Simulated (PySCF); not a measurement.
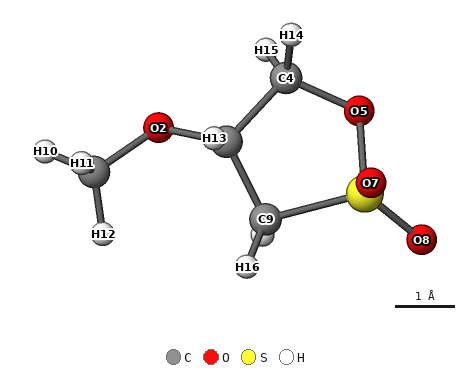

Figure 1. The structure as given in the input (ball-and-stick view, seen on its broad side; atoms are numbered from 1 in the order of the input). Bond lengths as drawn: C–C 1.52 to 1.55 Å, C–H 1.08 to 1.10 Å, C–O 1.40 to 1.41 Å, C–S 1.81 Å and O–S 1.42 to 1.61 Å.

## Run report: C₄H₈O₄S, NMR shielding calculation

The run: NMR shielding calculation of C₄H₈O₄S. Method and program: GIAO PBE0/pcSseg-1 NMR shielding, non-relativistic, gas phase (PySCF 2.14.0).

The geometry comes from this level: GFN2-xTB, NEB image 0 of 0 to 8. It belongs to a series of runs on one base structure; here: NEB image 0 of 0 to 8. Figures and captions count atoms from 1; the log counts them from 0 in places.

Input file
```
{"job": {"kind": "nmr", "xc": "PBE0", "basis": "pcSseg-1", "pop": false}, "charge": 0, "multiplicity": 1}
C     -2.400000    -0.640300    -0.322900
O     -1.474000     0.414900    -0.462800
C     -0.273300     0.226500     0.241400
C      0.497000     1.574400     0.202700
O      1.844300     1.366200    -0.139600
S      2.243900    -0.156600     0.209900
O      2.321600    -0.336000     1.624300
O      3.360100    -0.527700    -0.587600
C      0.660100    -0.818600    -0.360000
H     -3.301300    -0.320500    -0.840800
H     -2.630100    -0.823600     0.732300
H     -2.029400    -1.565800    -0.773900
H     -0.487100    -0.050200     1.285700
H      0.436800     2.077700     1.171500
H      0.049600     2.206400    -0.569800
H      0.518800    -1.820700     0.025000
H      0.656000    -0.794100    -1.445300
```

The first line tells a small driver script what to run in PySCF; the rest is the geometry in Å.

Hardware: 1 CPU thread, shared host.

Command:
```bash
OMP_NUM_THREADS=1 python <driver script> task.json out
```

The program's output
```
coarse grid: 15272 points
cycle   1  E = -855.1458179548  dE =  2.297e+00  |g| = 1.279e+00  |ddm| = 3.960e+00
cycle   2  E = -854.5432919372  dE =  6.025e-01  |g| = 2.244e+00  |ddm| = 2.624e+00
cycle   3  E = -855.4242189653  dE = -8.809e-01  |g| = 2.165e-01  |ddm| = 1.845e+00
cycle   4  E = -855.4319957716  dE = -7.777e-03  |g| = 1.060e-01  |ddm| = 2.403e-01
cycle   5  E = -855.4338362713  dE = -1.840e-03  |g| = 2.768e-02  |ddm| = 7.839e-02
cycle   6  E = -855.4339883814  dE = -1.521e-04  |g| = 6.323e-03  |ddm| = 2.570e-02
cycle   7  E = -855.4339964208  dE = -8.039e-06  |g| = 1.381e-03  |ddm| = 6.204e-03
final grid: 144392 points
cycle   8  E = -855.5324421490  dE = -2.951e-05  |g| = 1.577e-02  |ddm| = 3.126e-02
cycle   9  E = -855.5323874426  dE =  5.471e-05  |g| = 2.323e-02  |ddm| = 2.747e-02
cycle  10  E = -855.5324878056  dE = -1.004e-04  |g| = 2.196e-03  |ddm| = 1.728e-02
cycle  11  E = -855.5324887278  dE = -9.222e-07  |g| = 3.582e-04  |ddm| = 1.965e-03
cycle  12  E = -855.5324887443  dE = -1.655e-08  |g| = 2.082e-04  |ddm| = 3.873e-04
cycle  13  E = -855.5324887519  dE = -7.625e-09  |g| = 3.665e-05  |ddm| = 1.666e-04
cycle  14  E = -855.5324887522  dE = -2.283e-10  |g| = 1.548e-05  |ddm| = 3.697e-05
```

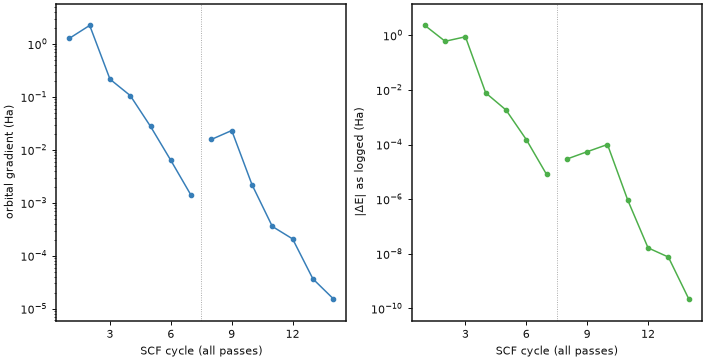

Figure 2. Convergence of the self-consistent field: orbital gradient and size of the energy change against the SCF cycle. The dotted line marks the change from a coarse to the final integration grid. The first 7 cycles use a coarse grid, the final grid takes over at cycle 8, and the field converges after 14 cycles in all.

```
converged SCF energy = -855.5324887522

GIAO shielding tensors (ppm)
atom      isotropic    diamagn.    paramagn.     s11        s22        s33       span
  0 C      126.309     245.650    -119.342     94.027    101.606    183.293     89.266
  1 O      289.454     397.425    -107.971    262.375    268.420    337.567     75.193
  2 C      106.055     250.622    -144.566     75.137     91.583    151.446     76.308
  3 C      116.343     246.667    -130.324     89.503    103.560    155.965     66.461
  4 O      146.246     402.217    -255.971     23.721    111.740    303.276    279.556
  5 S      163.644    1051.037    -887.393     45.121    136.872    308.939    263.817
  6 O       93.068     401.487    -308.419     63.093     90.943    125.168     62.075
  7 O       95.369     394.913    -299.543     63.983     77.936    144.189     80.206
  8 C      132.829     257.965    -125.136    107.128    125.390    165.970     58.842
  9 H       27.769      28.454      -0.685     23.718     25.190     34.400     10.682
 10 H       28.449      29.755      -1.306     24.969     25.824     34.554      9.585
 11 H       28.388      30.499      -2.111     24.285     26.562     34.319     10.034
 12 H       27.312      34.362      -7.050     24.415     27.705     29.816      5.401
 13 H       27.104      30.016      -2.912     22.991     26.262     32.060      9.069
 14 H       27.602      30.458      -2.856     23.235     27.526     32.046      8.811
 15 H       28.489      32.463      -3.974     25.407     28.215     31.844      6.436
 16 H       29.211      32.786      -3.575     25.117     28.713     33.802      8.685
```

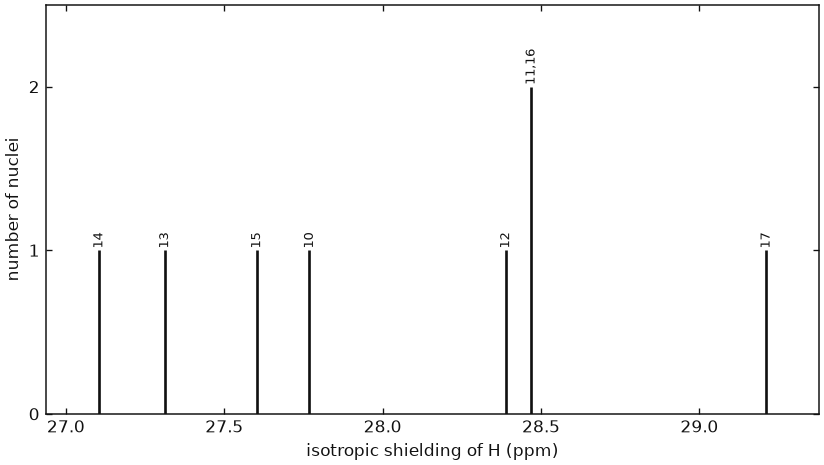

Figure 3. Isotropic shieldings of the hydrogen nuclei in this fixed geometry, labelled by atom number; shielding grows to the right, so chemical shift grows to the left. The least shielded is H14 (27.1 ppm), the most shielded H17 (29.2 ppm).

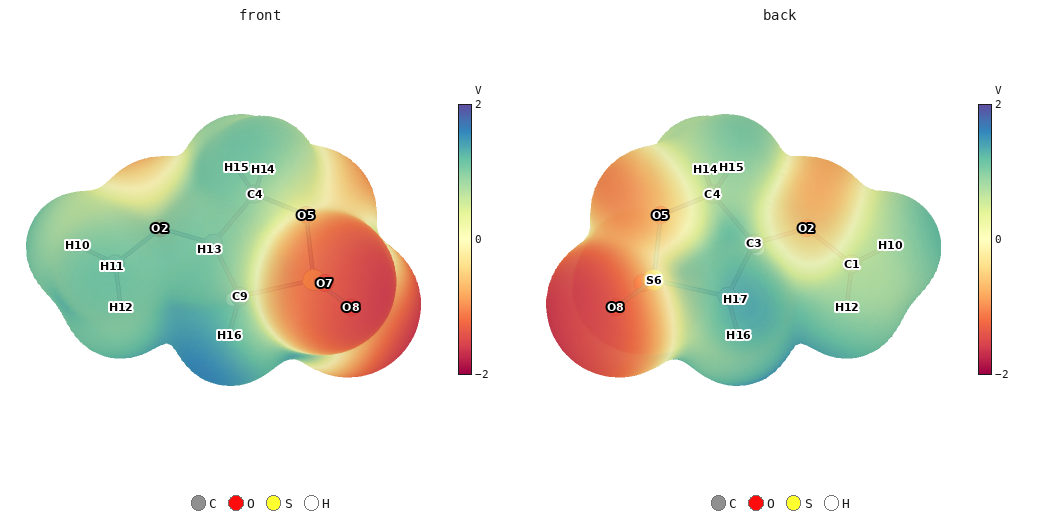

Figure 4. The molecular electrostatic potential painted on the density surface at 0.002 e/bohr³, seen face on and from behind; red is negative and blue positive. Its dipole moment is 5.46 D.

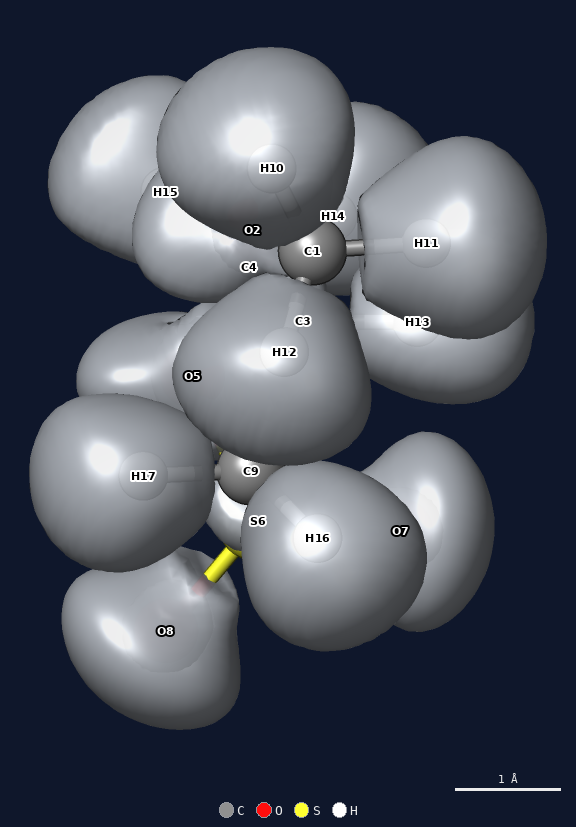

Figure 5. Isosurface of the ELF at 0.75 (grey), seen at an oblique angle. Core shells and regions of very low density are left out. Along the contacts the grid gives the following. C–O (1.40 Å): the ELF peaks at about 0.90 between the atoms, which marks a polar covalent bond. S–O (1.42 Å): the ELF peaks at about 0.80 between the atoms (a shared but strongly polarised pair).

Key numbers

| quantity | value |
| --- | --- |
| outcome | converged |
| total energy | −855.532489 hartree |
| HOMO | −8.26 eV |
| LUMO | 0.84 eV |
| dipole moment | 5.46 D |
| isotropic shielding, C | 106.1 to 132.8 ppm |
| isotropic shielding, O | 93.1 to 289.5 ppm |
| isotropic shielding, S | 163.6 ppm |
| isotropic shielding, H | 27.1 to 29.2 ppm |
| wall time | 98 s |
| peak memory | 0.92 GiB |

Hardware used: one thread of Intel Xeon at 2.5 GHz. The machine was shared with other jobs.
